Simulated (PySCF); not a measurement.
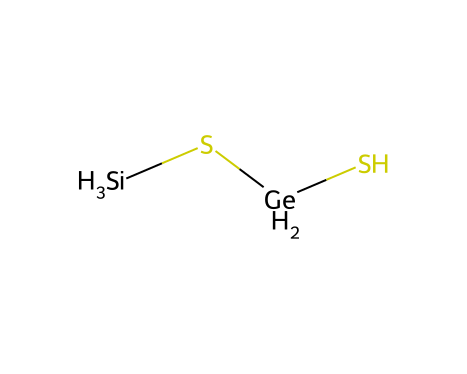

The drawing above gives the connectivity. The geometry was computed by an optimisation with PBE0-D3(BJ)/def2-SVP. No frequency run is at hand to confirm it as a minimum.

What does the molecule look like in three dimensions?

Formula GeH6S2Si. As SMILES it reads `[SiH3][S][GeH2][SH]`. Among its groups: Si–H bond. The point group is C1. Coordination: 1 Si tetrahedral; 2 S bent; 1 Ge tetrahedral.

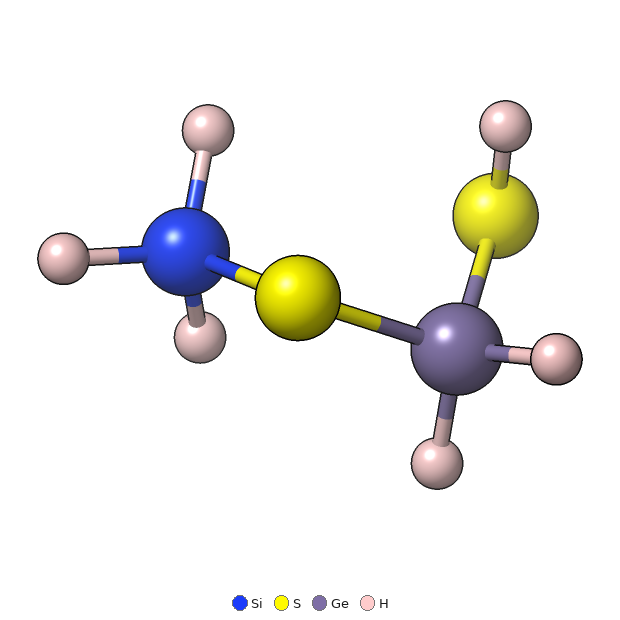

Timing: the PBE0-D3(BJ)/def2-SVP geometry optimisation behind this (10 atoms in its input) took 70 s of wall time on one thread of Arm Neoverse V2, with a peak memory of 0.5 GiB. The host was shared, so the time is rough.
